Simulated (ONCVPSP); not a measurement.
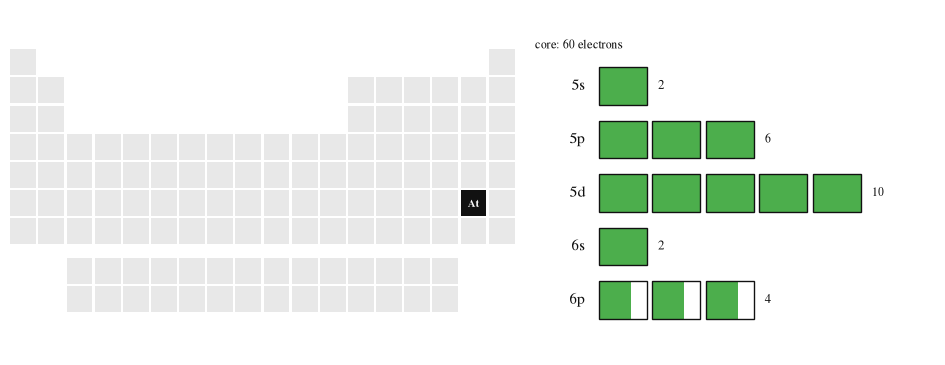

Fig. 1: Left, the place of astatine in the periodic table; right, the valence shells of the reference configuration: a box for each of the 2l + 1 orbitals, shaded by the share of the shell that is filled, with the electron count at the right.

## Run report: At, pseudopotential generation

System: astatine (At, Z = 85), core [Kr] 4d10 4f14, reference valence 5s2 5p6 5d10 6s2 6p4 (an ion of charge +1), valence charge 25.
Method: ONCV potential, PBEsol, fully relativistic, made with ONCVPSP 4.0.1.

Input file:
```
# ATOM AND REFERENCE CONFIGURATION
# atsym  z   nc   nv     iexc    psfile
  At 85.00   10    5  -116133      upf
#
#   n    l    f
    1    0    2.00
    2    0    2.00
    2    1    6.00
    3    0    2.00
    3    1    6.00
    3    2   10.00
    4    0    2.00
    4    1    6.00
    4    2   10.00
    4    3   14.00
    5    0    2.00
    5    1    6.00
    5    2   10.00
    6    0    2.00
    6    1    4.00
#
# PSEUDOPOTENTIAL AND OPTIMIZATION
# lmax
    2
#
#   l,   rc,      ep,       ncon, nbas, qcut
    0    1.50    0.00    3    6    9.20
    1    1.20    0.00    4    7   14.60
    2    1.45    0.00    4    8   10.30
#
# LOCAL POTENTIAL
# lloc, lpopt,  rc(5),   dvloc0
    4    5    1.05    0.00
#
# VANDERBILT-KLEINMAN-BYLANDER PROJECTORs
# l, nproj, debl
    0    2    1.80
    1    3    3.80
    2    2    2.10
#
# MODEL CORE CHARGE
# icmod, fcfact, rcfact
    1    0.30    0.00
#
# LOG DERIVATIVE ANALYSIS
# epsh1, epsh2, depsh
   -9.00    5.00    0.04
#
# OUTPUT GRID
# rlmax, drl
    6.00    0.01
#
# TEST CONFIGURATIONS
# ncnf
    4
# nvcnf
#   n    l    f
    5
    5    0    2.00
    5    1    6.00
    5    2   10.00
    6    0    2.00
    6    1    5.00
#
    5
    5    0    2.00
    5    1    6.00
    5    2   10.00
    6    0    2.00
    6    1    3.00
#
    5
    5    0    2.00
    5    1    6.00
    5    2   10.00
    6    0    2.00
    6    1    2.00
#
    5
    5    0    2.00
    5    1    6.00
    5    2   10.00
    6    0    1.00
    6    1    6.00
#
```

Hardware: 1 CPU thread, shared host.

Run as:
```bash
oncvpspr.x < At.dat > At.out
```

The program's output (extracts):
```
ONCVPSP  (Optimized Norm-Conservinng Vanderbilt PSeudopotential)
relativistic version 4.0.1

#   n    l    f        energy (Ha)
    1    0    2.00    -3.5182091D+03
    2    0    2.00    -6.3747232D+02
    2    1    6.00    -5.1745078D+02    -6.1297663D+02
    3    0    2.00    -1.5574753D+02
    3    1    6.00    -1.2314023D+02    -1.4467355D+02
    3    2   10.00    -1.0062032D+02    -1.0514804D+02
    4    0    2.00    -3.6913883D+01
    4    1    6.00    -2.6679614D+01    -3.2060807D+01
    4    2   10.00    -1.7821638D+01    -1.8824781D+01
    4    3   14.00    -7.3435803D+00    -7.5822578D+00
    5    0    2.00    -7.1573046D+00
    5    1    6.00    -4.3236453D+00    -5.4230703D+00
    5    2   10.00    -1.7180580D+00    -1.8624900D+00
    6    0    2.00    -1.0218228D+00
    6    1    4.00    -4.9968442D-01    -6.2416695D-01

Reference configufation results
  iterations    25
  all-electron total energy (Ha)   -2.29212683D+04

Begin loop to  construct optimized pseudo wave functions
and semi-local pseudopoentials for all angular momenta

Calculating optimized projector #   1

 for l=   0

    Fraction of norm inside rc  0.990687
    Optimizing pswf for qcut=   9.19 a_B^-1,  ecut=  42.24 Ha
    Residual kinetic energy error=  8.90D-07 Ha

    Energy error per electron        Cutoff
         Ha          eV             Ha
         0.01000     0.27211       21.72
         0.00100     0.02721       28.89
         0.00010     0.00272       34.10
         0.00001     0.00027       38.20

Calculating optimized projector #   2

 for l=   0

    Fraction of norm inside rc  0.244226
    Optimizing pswf for qcut=   9.19 a_B^-1,  ecut=  42.24 Ha
    Residual kinetic energy error=  1.88D-06 Ha

    Energy error per electron        Cutoff
         Ha          eV             Ha
         0.01000     0.27211       21.74
         0.00100     0.02721       29.54
         0.00010     0.00272       34.99
         0.00001     0.00027       39.08

   Wellstate for l =  1  n =  8 kap= -2
     eigenvalue =   3.3003
     asymptotic potential =   3.8003
     half-point radius =  3.0403

Calculating optimized projector #   1

 for l=   1

    Fraction of norm inside rc  0.831766
    Optimizing pswf for qcut=  14.60 a_B^-1,  ecut= 106.64 Ha
    Residual kinetic energy error=  1.55D-07 Ha
 ERROR pspot:  first pseudo wave function has node,          program will stop
 ERROR pspot: try changing psp parameters for this l
```

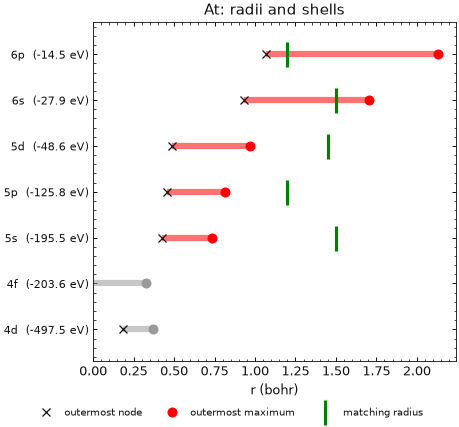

Fig. 2: Outer shells of the all-electron reference atom: each bar runs from the outermost node (or the nucleus) to the outermost maximum of u(r); the tick is the radius chosen for the pseudo-wave. Shells without a tick have no pseudo-wave of their own. Levels, nodes and maxima are from ld1.x, scalar-relativistic.

- Radii against the shells: 5s: 1.50 bohr, outside the maximum; 5p: 1.20 bohr, outside the maximum; 5d: 1.45 bohr, outside the maximum; 6s: 1.50 bohr, between node and maximum; 6p: 1.20 bohr, between node and maximum.

What the run reported:

- outcome: ended with an error

Diagnosis:

The generator stopped with the message “ERROR pspot: first pseudo wave function has node, program will stop”. In words: the optimised pseudo-wave of the first projector has a node, so the radial equation cannot be inverted for a potential. It was at work on the p channel when it stopped.

Timing: the ONCVPSP run behind this lasted 0.33 s of wall time on one thread (processor not recorded).
